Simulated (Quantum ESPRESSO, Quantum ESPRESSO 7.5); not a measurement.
# Evanescent states of BaF2, fluorite type, lattice constant set to 6.185 Å

Wanted: the complex band structure of BaF2, fluorite type, lattice constant set to 6.185 Å, as for a tunnel barrier.

Main program and level: Quantum ESPRESSO 7.5; plane-wave DFT, LDA, PseudoDojo norm-conserving pseudopotentials.

**1. The starting structure**

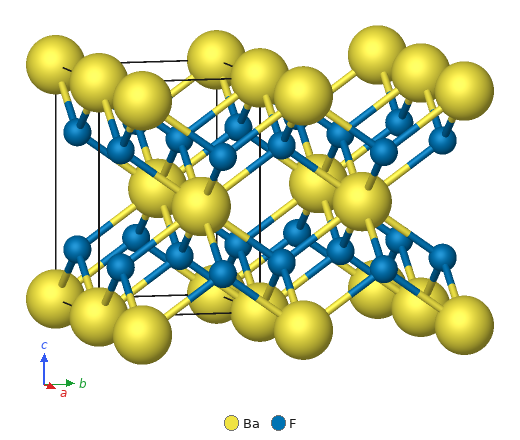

Start, viewed from the side, with the c axis up; barium yellow, fluorine blue. 2×2×1 cells are drawn. Some periodic images of atoms are drawn too.

**2. Ground state**

pwcond needs a cell whose third axis lies along the current and stands perpendicular to the other two.

scf.in reads:

```
&control
  prefix = 'scf'
  outdir = './out'
  pseudo_dir = './pseudo'
  calculation = 'scf'
  tprnfor = .true.
/
&system
  ibrav = 0
  nat = 6
  ntyp = 2
  ecutwfc = 72
  ecutrho = 288
  occupations = 'fixed'
  nbnd = 28
/
&electrons
  conv_thr = 1e-09
  mixing_beta = 0.6
  electron_maxstep = 120
/
ATOMIC_SPECIES
  Ba  137.3270  Ba.dojo-sr-lda-0.4.1-standard.upf
  F   18.9984  F.dojo-sr-lda-0.4.1-standard.upf
CELL_PARAMETERS angstrom
  4.37345544163880 0.00000000000000 0.00000000000000
  0.00000000000000 4.37345544163880 0.00000000000000
  0.00000000000000 0.00000000000000 6.18500000000000
ATOMIC_POSITIONS crystal
  Ba  0.000000000000 0.000000000000 0.000000000000
  F   0.500000000000 0.000000000000 0.250000000000
  F   0.000000000000 0.500000000000 0.250000000000
  Ba  0.500000000000 0.500000000000 0.500000000000
  F   0.500000000000 0.000000000000 0.750000000000
  F   0.000000000000 0.500000000000 0.750000000000
K_POINTS automatic
  6 6 4 0 0 0
```

Run with:

```bash
$ OMP_NUM_THREADS=1 mpirun -n 2 pw.x -nk 2 -in scf.in > scf.out
```

The log of the run:

```text
Program PWSCF v.7.5 starts
[citation notice left out]

     Parallel version (MPI & OpenMP), running on       2 processor cores
     Number of MPI processes:                 2
     Threads/MPI process:                     1

     MPI processes distributed on     1 nodes
[...]
Current dimensions of program PWSCF are:
     Max number of different atomic species (ntypx) = 10
     Max number of k-points (npk) =  40000
     Max angular momentum in pseudopotentials (lmaxx) =  4
     Found identity + ( -0.5000 -0.5000 -0.5000) symmetry
     This is a supercell, fractional translations are disabled
     Message from routine setup:
     using ibrav=0 with symmetry is DISCOURAGED, use correct ibrav instead

     K-points division:     npool     =       2
     Subspace diagonalization in iterative solution of the eigenvalue problem:
     a serial algorithm will be used

     G-vector sticks info
     --------------------
     sticks:   dense  smooth     PW     G-vecs:    dense   smooth      PW
     Sum        1565    1565    437                65995    65995   10085

     Using Slab Decomposition

     bravais-lattice index     =            0
     lattice parameter (alat)  =       8.2646  a.u.
     unit-cell volume          =     798.3360 (a.u.)^3
     number of atoms/cell      =            6
     number of atomic types    =            2
     number of electrons       =        48.00
     number of Kohn-Sham states=           28
     kinetic-energy cutoff     =      72.0000  Ry
     charge density cutoff     =     288.0000  Ry
     scf convergence threshold =      1.0E-09
     mixing beta               =       0.6000
     number of iterations used =            8  plain     mixing
     Exchange-correlation= SLA  PW   NOGX NOGC
                           (   1   4   0   0   0   0   0)

     celldm(1)=   8.264633  celldm(2)=   0.000000  celldm(3)=   0.000000
     celldm(4)=   0.000000  celldm(5)=   0.000000  celldm(6)=   0.000000

     crystal axes: (cart. coord. in units of alat)
               a(1) = (   1.000000   0.000000   0.000000 )
               a(2) = (   0.000000   1.000000   0.000000 )
               a(3) = (   0.000000   0.000000   1.414214 )

     reciprocal axes: (cart. coord. in units 2 pi/alat)
               b(1) = (  1.000000  0.000000  0.000000 )
               b(2) = (  0.000000  1.000000  0.000000 )
               b(3) = (  0.000000  0.000000  0.707107 )

     PseudoPot. # 1 for Ba read from file:
     ./pseudo/Ba.dojo-sr-lda-0.4.1-standard.upf
     Pseudo is Norm-conserving + core correction, Zval = 10.0
     Generated using ONCVPSP code by D. R. Hamann
     Using radial grid of 1912 points,  6 beta functions with:
                l(1) =   0
                l(2) =   0
                l(3) =   1
                l(4) =   1
                l(5) =   2
                l(6) =   2

     PseudoPot. # 2 for F  read from file:
     ./pseudo/F.dojo-sr-lda-0.4.1-standard.upf
     Pseudo is Norm-conserving + core correction, Zval =  7.0
     Generated using ONCVPSP code by D. R. Hamann
     Using radial grid of  824 points,  5 beta functions with:
                l(1) =   0
                l(2) =   0
                l(3) =   1
                l(4) =   1
                l(5) =   2

     atomic species   valence    mass     pseudopotential
     Ba               10.00   137.32700     Ba( 1.00)
     F                 7.00    18.99840     F ( 1.00)

     16 Sym. Ops., with inversion, found

   Cartesian axes

     site n.     atom                  positions (alat units)
         1        Ba     tau(   1) = (   0.0000000   0.0000000   0.0000000  )
         2        F      tau(   2) = (   0.5000000   0.0000000   0.3535534  )
         3        F      tau(   3) = (   0.0000000   0.5000000   0.3535534  )
         4        Ba     tau(   4) = (   0.5000000   0.5000000   0.7071068  )
         5        F      tau(   5) = (   0.5000000   0.0000000   1.0606602  )
         6        F      tau(   6) = (   0.0000000   0.5000000   1.0606602  )

     number of k points=    30
                       cart. coord. in units 2pi/alat
        k(    1) = (   0.0000000   0.0000000   0.0000000), wk =   0.0138889
        k(    2) = (   0.0000000   0.0000000   0.1767767), wk =   0.0277778
        k(    3) = (   0.0000000   0.0000000  -0.3535534), wk =   0.0138889
        k(    4) = (   0.0000000   0.1666667   0.0000000), wk =   0.0555556
        k(    5) = (   0.0000000   0.1666667   0.1767767), wk =   0.1111111
        k(    6) = (   0.0000000   0.1666667  -0.3535534), wk =   0.0555556
        k(    7) = (   0.0000000   0.3333333   0.0000000), wk =   0.0555556
        k(    8) = (   0.0000000   0.3333333   0.1767767), wk =   0.1111111
        k(    9) = (   0.0000000   0.3333333  -0.3535534), wk =   0.0555556
        k(   10) = (   0.0000000  -0.5000000   0.0000000), wk =   0.0277778
[...]
k(   30) = (  -0.5000000  -0.5000000  -0.3535534), wk =   0.0138889

     Dense  grid:    65995 G-vectors     FFT dimensions: (  45,  45,  64)

     Estimated max dynamical RAM per process >     122.70 MB

     Estimated total dynamical RAM >     229.28 MB

     Initial potential from superposition of free atoms

     starting charge      47.9717, renormalised to      48.0000
     Starting wfcs are   26 randomized atomic wfcs +    2 random wfcs

     total cpu time spent up to now is        1.9 secs

     per-process dynamical memory:    99.9 Mb

     Self-consistent Calculation

     iteration #  1     ecut=    72.00 Ry     beta= 0.60
     Davidson diagonalization with overlap
     ethr =  1.00E-02,  avg # of iterations =  5.4

     total cpu time spent up to now is        5.5 secs

     total energy              =    -310.01908254 Ry
     estimated scf accuracy    <       0.77076484 Ry

     iteration #  2     ecut=    72.00 Ry     beta= 0.60
[...]
total energy              =    -310.24350859 Ry
     estimated scf accuracy    <       0.44269442 Ry

     iteration #  3     ecut=    72.00 Ry     beta= 0.60
[...]
total energy              =    -310.32648756 Ry
     estimated scf accuracy    <       0.00697932 Ry

     iteration #  4     ecut=    72.00 Ry     beta= 0.60
[...]
total energy              =    -310.32700998 Ry
     estimated scf accuracy    <       0.00159409 Ry

     iteration #  5     ecut=    72.00 Ry     beta= 0.60
[...]
total energy              =    -310.32724411 Ry
     estimated scf accuracy    <       0.00002236 Ry

     iteration #  6     ecut=    72.00 Ry     beta= 0.60
[...]
c_bands:  1 eigenvalues not converged
[...]
total energy              =    -310.32725578 Ry
     estimated scf accuracy    <       0.00000354 Ry

     iteration #  7     ecut=    72.00 Ry     beta= 0.60
[...]
total energy              =    -310.32725307 Ry
     estimated scf accuracy    <       0.00000579 Ry

     iteration #  8     ecut=    72.00 Ry     beta= 0.60
[...]
total energy              =    -310.32725426 Ry
     estimated scf accuracy    <          1.9E-09 Ry

     iteration #  9     ecut=    72.00 Ry     beta= 0.60
[...]
End of self-consistent calculation

          k = 0.0000 0.0000 0.0000 (  8247 PWs)   bands (ev):

   -20.0867 -19.7970 -15.9640 -15.7482 -15.6148 -15.5818  -5.2966  -5.2966
    -4.8667  -4.8667  -4.8667  -4.6830   1.2574   1.3035   1.3035   1.3035
     2.4790   2.4790   2.5301   2.5301   2.6979   2.7584   2.7584   2.7584
     9.3196   9.9214  11.8473  12.0343

          k = 0.0000 0.0000 0.1768 (  8212 PWs)   bands (ev):

   -20.0472 -19.8428 -15.9048 -15.7290 -15.6349 -15.6347  -5.2384  -5.2384
    -4.9349  -4.9349  -4.8428  -4.7131   1.4243   1.4243   1.4445   1.4812
     2.1392   2.1392   2.4610   2.4943   2.7385   2.7385   2.7837   2.7837
     9.7952  10.1448  11.8326  12.2209

          k = 0.0000 0.0000-0.3536 (  8176 PWs)   bands (ev):

   -19.9481 -19.9481 -15.7669 -15.7669 -15.6823 -15.6823  -5.0916  -5.0916
    -5.0916  -5.0916  -4.7811  -4.7811   1.7398   1.7398   1.7398   1.7398
     1.9323   1.9323   1.9427   1.9427   2.8105   2.8105   2.8105   2.8105
    10.5028  10.5028  11.9179  11.9180

          k = 0.0000 0.1667 0.0000 (  8252 PWs)   bands (ev):

   -20.0518 -19.7983 -15.9364 -15.7754 -15.6335 -15.6278  -5.2627  -5.2592
    -4.9235  -4.8909  -4.8854  -4.7595   1.3762   1.3826   1.4077   1.4909
     2.3944   2.4187   2.5167   2.5781   2.5993   2.6728   2.7087   2.7833
     9.7418  10.0493  11.9464  12.0279

          k = 0.0000 0.1667 0.1768 (  8221 PWs)   bands (ev):

   -20.0169 -19.8378 -15.8908 -15.7532 -15.6803 -15.6453  -5.2095  -5.2077
    -4.9469  -4.9437  -4.9027  -4.7872   1.4594   1.4723   1.5519   1.6955
     2.0947   2.1379   2.4823   2.4829   2.7027   2.7096   2.7228   2.7407
    10.1404  10.2787  11.9226  12.0891

          k = 0.0000 0.1667-0.3536 (  8232 PWs)   bands (ev):

   -19.9296 -19.9296 -15.7840 -15.7840 -15.6990 -15.6990  -5.0792  -5.0792
    -5.0791  -5.0791  -4.8488  -4.8487   1.7288   1.7288   1.7358   1.7358
     2.0040   2.0040   2.0918   2.0918   2.7519   2.7519   2.7765   2.7765
    10.6792  10.6792  11.9715  11.9718

[...]
highest occupied, lowest unoccupied level (ev):     2.8565    9.3196

!    total energy              =    -310.32725426 Ry
     estimated scf accuracy    <          7.7E-10 Ry

     The total energy is the sum of the following terms:
     one-electron contribution =    -111.06490684 Ry
     hartree contribution      =      82.87969075 Ry
     xc contribution           =     -70.10520702 Ry
     ewald contribution        =    -212.03683115 Ry

     convergence has been achieved in   9 iterations

     Forces acting on atoms (cartesian axes, Ry/au):

     atom    1 type  1   force =     0.00000000    0.00000000    0.00000000
     atom    2 type  2   force =     0.00000000    0.00000000   -0.00000001
     atom    3 type  2   force =     0.00000000    0.00000000   -0.00000001
     atom    4 type  1   force =     0.00000000    0.00000000    0.00000000
     atom    5 type  2   force =     0.00000000    0.00000000    0.00000001
     atom    6 type  2   force =     0.00000000    0.00000000    0.00000001

     Total force =     0.000000     Total SCF correction =     0.000002
     SCF correction compared to forces is large: reduce conv_thr to get better values

[...]
=------------------------------------------------------------------------------=
   JOB DONE.
=------------------------------------------------------------------------------=
```

Elapsed: 37 s, on 2 MPI ranks of Intel Xeon Platinum 8488C (Sapphire Rapids), shared host; peak memory 0.32 GiB; 73 s of CPU time.

Read from the output:

| Item | Value |
| --- | --- |
| free energy | -4222.2174 eV |
| valence top, on the run's zero | 2.857 eV |
| conduction bottom, on the run's zero | 9.320 eV |
| gap by band count | 6.463 eV |

The program's own clock; routines nest. Time by routine:

```csv
routine,wall time (s),calls
PWSCF,36.05,1
electrons,33.62,1
c_bands,29.82,9
cegterg,26.51,135
h_psi,21.56,724
vloc_psi,16.64,724
fftw,16.19,25574
sum_band,3.65,9
calbec,2.84,784
h_psi:calbec,2.51,724
add_vuspsi,2.18,724
init_run,1.81,1
wfcinit,1.34,1
init_us_2,1.04,300
```

The run needed 9 iterations to bring the estimated error under 1e-09 Ry.

(Continued in part 2 of 3.)

[Logs are printed without paths, hosts, clocks, repeated set-up lines and the standing remarks that a program may print on its own settings, such as how far it seeks lower states.]

[Hosts, paths, dates, database ids (printed as entryN), source tags and the programs' standing remarks are cut or masked in the printed files.]

[Maps of the electrostatic potential energy from the unnamed code leave out the sawtooth potential of an applied field or a dipole correction, so their vacuum need not be flat; planar profiles and work functions include it.]
